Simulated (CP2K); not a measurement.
# [NH2]− (SMILES [NH2-]) at HF/aug-cc-pVTZ, part 2 of 2

CP2K 2026.2. The steps go on from the part before.

**3. The distorted shape, same level**

molecule.xyz reads:

```xyz
3

N      0.374704    -0.353627     0.170605
H      0.125500     0.801200     0.156000
H     -0.435196    -0.748827    -0.322795
```

molecule.inp reads:

```
&GLOBAL
    PROJECT molecule
    RUN_TYPE ENERGY
    PRINT_LEVEL MEDIUM
&END

&FORCE_EVAL
    METHOD QS
    &DFT
        BASIS_SET_FILE_NAME ./aug_cc_pvtz.basis
        POTENTIAL_FILE_NAME POTENTIAL
        CHARGE -1
        &QS
            METHOD GAPW
            EPS_DEFAULT 1.0E-10
        &END
        &MGRID
            CUTOFF 280
            REL_CUTOFF 50
            NGRIDS 4
        &END
        &POISSON
            PERIODIC NONE
            POISSON_SOLVER WAVELET
        &END
        &SCF
            SCF_GUESS ATOMIC
            EPS_SCF 1.0E-07
            MAX_SCF 100
            ADDED_MOS 3
            &DIAGONALIZATION
                ALGORITHM STANDARD
            &END
            &MIXING
                METHOD DIRECT_P_MIXING
                ALPHA 0.4
            &END
        &END
        &XC
            &XC_FUNCTIONAL NONE
            &END
            &HF
                FRACTION 1
                &SCREENING
                    EPS_SCHWARZ 1.0E-10
                &END
                &MEMORY
                    MAX_MEMORY 1050
                &END
            &END
        &END
        &PRINT
            &MOMENTS
                PERIODIC F
                REFERENCE COM
                MAX_MOMENT 1
            &END
            &MO ON
                ENERGIES T
                OCCUPATION_NUMBERS T
                NDIGITS 6
                &EACH
                    QS_SCF 0
                &END
                ADD_LAST NUMERIC
            &END
            &LOWDIN ON
            &END
            &HIRSHFELD OFF
            &END
            &MO_MOLDEN ON
                NDIGITS 8
            &END
        &END
    &END
    &SUBSYS
        &CELL
            ABC 13.2 13.2 13.2
            PERIODIC NONE
        &END
        &TOPOLOGY
            COORD_FILE_NAME molecule.xyz
            COORD_FILE_FORMAT XYZ
            &CENTER_COORDINATES
            &END
        &END
        &KIND N
            BASIS_SET aug-cc-pVTZ
            POTENTIAL ALL
            LEBEDEV_GRID 194
            RADIAL_GRID 100
        &END
        &KIND H
            BASIS_SET aug-cc-pVTZ
            POTENTIAL ALL
            LEBEDEV_GRID 194
            RADIAL_GRID 100
        &END
    &END
&END
```

Run with:

```
OMP_NUM_THREADS=1 cp2k.psmp -i molecule.inp > molecule.out 2>&1
```

The log of the run:

```text
CP2K| version string:                                       CP2K version 2026.2
 CP2K| Input file name                                              molecule.inp

 GLOBAL| Basis set file name                                 ./aug_cc_pvtz.basis
 GLOBAL| Potential file name                                           POTENTIAL
 GLOBAL| Coordinate file name                                       molecule.xyz
 GLOBAL| Method name                                                        CP2K
 GLOBAL| Project name                                                   molecule
 GLOBAL| Run type                                                         ENERGY
 GLOBAL| FFT library                                                       FFTW3
 GLOBAL| Diagonalization library                                       ScaLAPACK
 GLOBAL| Global print level                                               MEDIUM
 GLOBAL| Total number of message passing processes                             1
 GLOBAL| Number of threads for this process                                    1
 GLOBAL| CPU model name                                                  UNKNOWN

 CELL| Volume [angstrom^3]:                                          2299.968000
 CELL| Vector a [angstrom]:      13.200     0.000     0.000   |a| =    13.200000
 CELL| Vector b [angstrom]:       0.000    13.200     0.000   |b| =    13.200000
 CELL| Vector c [angstrom]:       0.000     0.000    13.200   |c| =    13.200000
 CELL| Angle (b,c), alpha [degree]:                                    90.000000
 CELL| Angle (a,c), beta  [degree]:                                    90.000000
 CELL| Angle (a,b), gamma [degree]:                                    90.000000
 CELL| Numerically orthorhombic:                                             YES
 CELL| Periodicity                                                          NONE

 GENERATE|  Preliminary Number of Bonds generated:                             0
 GENERATE|  Achieved consistency in connectivity generation.

 DFT| Spin restricted Kohn-Sham (RKS) calculation                            RKS
 DFT| Multiplicity                                                             1
 DFT| Number of spin states                                                    1
 DFT| Charge                                                                  -1
 DFT| Self-interaction correction (SIC)                                       NO
 DFT| Cutoffs: density                                              1.000000E-10
 DFT|          gradient                                             1.000000E-10
 DFT|          tau                                                  1.000000E-10
 DFT|          cutoff_smoothing_range                               0.000000E+00
 DFT| XC density smoothing                                                  NONE
 DFT| XC derivatives                                                          PW

 FUNCTIONAL| NO EXCHANGE-CORRELATION FUNCTIONAL USED.

 QS| Method:                                                                GAPW
 QS| Density plane wave grid type                        NON-SPHERICAL FULLSPACE
 QS| Number of grid levels:                                                    4
 QS| Density cutoff [a.u.]:                                                140.0
 QS| Multi grid cutoff [a.u.]: 1) grid level                               140.0
 QS|                           2) grid level                                46.7
 QS|                           3) grid level                                15.6
 QS|                           4) grid level                                 5.2
 QS| Grid level progression factor:                                          3.0
 QS| Relative density cutoff [a.u.]:                                        25.0
 QS| Interaction thresholds: eps_pgf_orb:                                1.0E-05
 QS|                         eps_filter_matrix:                          0.0E+00
 QS|                         eps_core_charge:                            1.0E-12
 QS|                         eps_rho_gspace:                             1.0E-10
 QS|                         eps_rho_rspace:                             1.0E-10
 QS|                         eps_gvg_rspace:                             1.0E-05
 QS|                         eps_ppl:                                    1.0E-02
 QS|                         eps_ppnl:                                   1.0E-07
 QS| GAPW|      One center basis from orbital basis primitives
 QS| GAPW|                   eps_fit:                                    1.0E-04
 QS| GAPW|                   eps_iso:                                    1.0E-12
 QS| GAPW|                   eps_svd:                                    1.0E-08
 QS| GAPW|                   eps_cpc:                                    1.0E-10
 QS| GAPW|   atom-r-grid: quadrature:                                     GC_LOG
 QS| GAPW|      atom-s-grid:  max l :                                          6
 QS| GAPW|      max_l_rho0 :                                                   2

 ATOMIC KIND INFORMATION

  1. Atomic kind: N                                     Number of atoms:       1

     Orbital Basis Set                                               aug-cc-pVTZ

       Number of orbital shell sets:                                           8
       Number of orbital shells:                                              14
       Number of primitive Cartesian functions:                               22
       Number of Cartesian basis functions:                                   55
[... 169 lines left out ...]
                  Iteration          Convergence                     Energy [au]
[... 8 lines left out ...]
 Energy components [Hartree]           Total Energy ::          -54.019061519695
                                        Band Energy ::          -30.176613115348
                                     Kinetic Energy ::           53.717766456587
                                   Potential Energy ::         -107.736827976282
[... 1 line left out ...]
                                        Core Energy ::          -73.671425176339
                                          XC Energy ::           -6.139056512623
                                     Coulomb Energy ::           25.791420169267
[... 20 lines left out ...]
                  Iteration          Convergence                     Energy [au]
[... 6 lines left out ...]
 Energy components [Hartree]           Total Energy ::           -0.445373248884
                                        Band Energy ::           -0.233121027105
                                     Kinetic Energy ::            0.424055116707
                                   Potential Energy ::           -0.869428365590
[... 1 line left out ...]
                                        Core Energy ::           -0.495782636313
                                          XC Energy ::           -0.232278681357
                                     Coulomb Energy ::            0.282688068786
[... 14 lines left out ...]
 Number of orbital functions:                                                 92
 Number of independent orbital functions:                                     92

 SCF WAVEFUNCTION OPTIMIZATION

  Step     Update method      Time    Convergence         Total energy    Change
  ------------------------------------------------------------------------------

     1 P_Mix/Diag. 0.40E+00    4.9    39.41868688       -59.0219278063 -5.90E+01
     2 P_Mix/Diag. 0.40E+00    1.1    15.76404063       -57.4526471211  1.57E+00
     3 P_Mix/Diag. 0.40E+00    1.1     9.45147525       -56.6413839462  8.11E-01
[... 8 lines of this table left out ...]
    12 P_Mix/Diag. 0.40E+00    1.3     0.09281004       -55.5430384037  6.85E-03
    13 DIIS/Diag.  0.10E-02    1.3     0.05392103       -55.5389383118  4.10E-03
    14 DIIS/Diag.  0.79E-04    1.3     0.00009001       -55.5328195941  6.12E-03
    15 DIIS/Diag.  0.50E-04    1.2     0.00014836       -55.5328195988 -4.70E-09
    16 DIIS/Diag.  0.49E-04    1.2     0.00005556       -55.5328196005 -1.65E-09
    17 DIIS/Diag.  0.48E-05    1.3     0.00000981       -55.5328196026 -2.10E-09
    18 DIIS/Diag.  0.25E-05    1.3     0.00000396       -55.5328196026 -6.25E-11
    19 DIIS/Diag.  0.16E-05    1.3     0.00000243       -55.5328196027 -1.58E-11
    20 DIIS/Diag.  0.82E-06    1.3     0.00000158       -55.5328196027 -3.08E-12
    21 DIIS/Diag.  0.17E-06    1.2     0.00000024       -55.5328196027 -1.24E-12
    22 DIIS/Diag.  0.44E-07    1.3     0.00000008       -55.5328196027 -1.14E-13

  *** SCF run converged in    22 steps ***

  Electronic density on regular grids:         -7.9937521018        2.0062478982
  Core density on regular grids:                9.0000000000        0.0000000000
  Hard and soft densities (Lebedev):          -39.7687521548      -37.7625048056
  Total Rho_soft + Rho1_hard - Rho1_soft       -9.9999994511
  Total charge density (r-space):              -0.9999994511
  Total Rho_soft + Rho0_soft (g-space):        -0.9999994737

  Overlap energy of the core charge distribution:               0.00000012158173
  Self energy of the core charge distribution:                -50.62052466092338
  Core Hamiltonian energy:                                     -6.62297365386443
  Hartree energy:                                              17.72602265817322
  Exchange-correlation energy:                                  0.00000000000000
  Hartree-Fock Exchange energy:                                -7.36565092885009

  GAPW| Exc from hard and soft atomic rho1:                     0.00000000000000
  GAPW| local Eh = 1 center integrals:                         -8.64969313878290

  Total energy:                                               -55.53281960266585

 MO| EIGENVALUES AND OCCUPATION NUMBERS
 MO|
 MO|  Index      Eigenvalue [a.u.]        Eigenvalue [eV]             Occupation
 MO|      1             -15.248029            -414.919972               2.000000
 MO|      2              -0.739465             -20.121869               2.000000
 MO|      3              -0.266270              -7.245586               2.000000
[... 4 lines of this table left out ...]
 MO|      8               0.296436               8.066439               0.000000
 MO| Sum:                                                              10.000000
 MO| E(Fermi):           -0.055350 a.u.         -1.506154 eV
 MO| Band gap:            0.220832 a.u.          6.009150 eV

 !-----------------------------------------------------------------------------!
                     Mulliken Population Analysis

 #  Atom  Element  Kind  Atomic population                           Net charge
       1     N        1          8.185639                             -1.185639
       2     H        2          0.934006                              0.065994
       3     H        2          0.880355                              0.119645
 # Total charge                             10.000000                 -1.000000

 !-----------------------------------------------------------------------------!

 LOWDIN POPULATION ANALYSIS

 #  Atom  Element  Kind  Atomic population                           Net charge
       1     N        1          7.032969                             -0.032969
       2     H        2          1.406825                             -0.406825
       3     H        2          1.560206                             -0.560206
 # Total charge                             10.000000                 -1.000000

 ELECTRIC/MAGNETIC MOMENTS
  Reference Point [Bohr]             13.11153302     11.84475184     12.87799735
  Charges
    Electronic=    -10.00000000    Core=     9.00000000    Total=    -1.00000000
  Dipoles are based on the traditional operator.
  Dipole moment [Debye]
    X= -0.1069522E+01 Y=  0.3195417E+00 Z= -0.5611123E+00  Total=      1.2493325

 ENERGY| Total FORCE_EVAL ( QS ) energy [hartree]            -55.532819602665846

 MEMORY| Estimated peak process memory [MiB]                                 846

 -------------------------------------------------------------------------------
 ----                             MULTIGRID INFO                            ----
 -------------------------------------------------------------------------------
 count for grid        1:          23792          cutoff [a.u.]          140.00
 count for grid        2:           5018          cutoff [a.u.]           46.67
 count for grid        3:           2166          cutoff [a.u.]           15.56
 count for grid        4:            379          cutoff [a.u.]            5.19
 total gridlevel count  :          31355

 -------------------------------------------------------------------------------
 -                                                                             -
 -                                T I M I N G                                  -
 -                                                                             -
 -------------------------------------------------------------------------------
 SUBROUTINE                       CALLS  ASD         SELF TIME        TOTAL TIME
                                MAXIMUM       AVERAGE  MAXIMUM  AVERAGE  MAXIMUM
 CP2K                                 1  1.0    0.079    0.079   31.692   31.692
 qs_energies                          1  2.0    0.000    0.000   31.036   31.036
 scf_env_do_scf                       1  3.0    0.000    0.000   30.745   30.745
 scf_env_do_scf_inner_loop           22  4.0    0.002    0.002   30.745   30.745
 qs_ks_update_qs_env                 22  5.0    0.000    0.000   25.699   25.699
 rebuild_ks_matrix                   22  6.0    0.000    0.000   25.698   25.698
 qs_ks_build_kohn_sham_matrix        22  7.0    0.003    0.003   25.698   25.698
 fft_wrap_pw1pw2                    291  9.2    0.004    0.004   15.133   15.133
 fft_wrap_pw1pw2_140                156 10.0    1.385    1.385   14.539   14.539
 pw_poisson_solve                    22  8.0    0.756    0.756   12.347   12.347
 fft3d_s                            292 11.2    7.912    7.912    7.917    7.917
 ps_wavelet_solve                    22  9.0    5.268    5.268    5.418    5.418
 qs_rho_update_rho_low               23  5.0    0.000    0.000    5.275    5.275
 calculate_rho_elec                  23  6.0    0.165    0.165    5.266    5.266
 hfx_ks_matrix                       22  8.0    0.000    0.000    5.110    5.110
 -------------------------------------------------------------------------------

 -------------------------------------------------------------------------------
```

Wall time 32 s (1 thread of Arm Neoverse V2, shared host); peak memory 0.9 GiB.

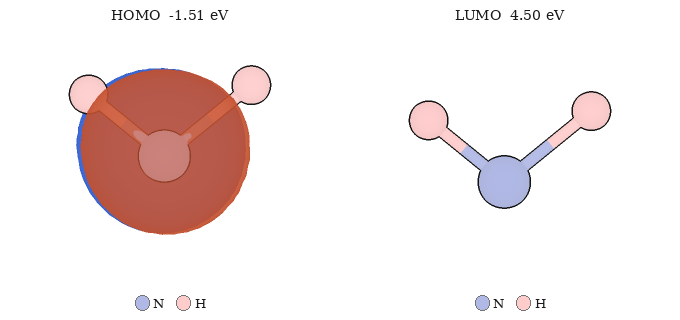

Frontier orbitals of this run, surfaces at ±0.2 Å^-3/2.

**4. Results**

This closing draws on all 2 parts.

Level: HF/aug-cc-pVTZ.

| quantity | value |
| --- | --- |
| first shape: total energy | -55.54841 Eh |
| first shape: HOMO energy | -1.33 eV |
| first shape: LUMO energy | 4.50 eV |
| first shape: HOMO–LUMO gap (to an unbound level, set by the basis) | 5.84 eV |
| distorted shape: total energy | -55.53282 Eh |
| distorted shape: HOMO energy | -1.51 eV |
| distorted shape: LUMO energy | 4.50 eV |
| distorted shape: HOMO–LUMO gap (to an unbound level, set by the basis) | 6.01 eV |
| energy change with the N1–H2 bond stretched from 1.027 to 1.181 Å | 0.424 eV |

In words: With the N1–H2 bond stretched from 1.027 to 1.181 Å the energy rises by 0.42 eV (40.9 kJ/mol). The first shape isn't relaxed at this level, so the change isn't measured from a minimum.
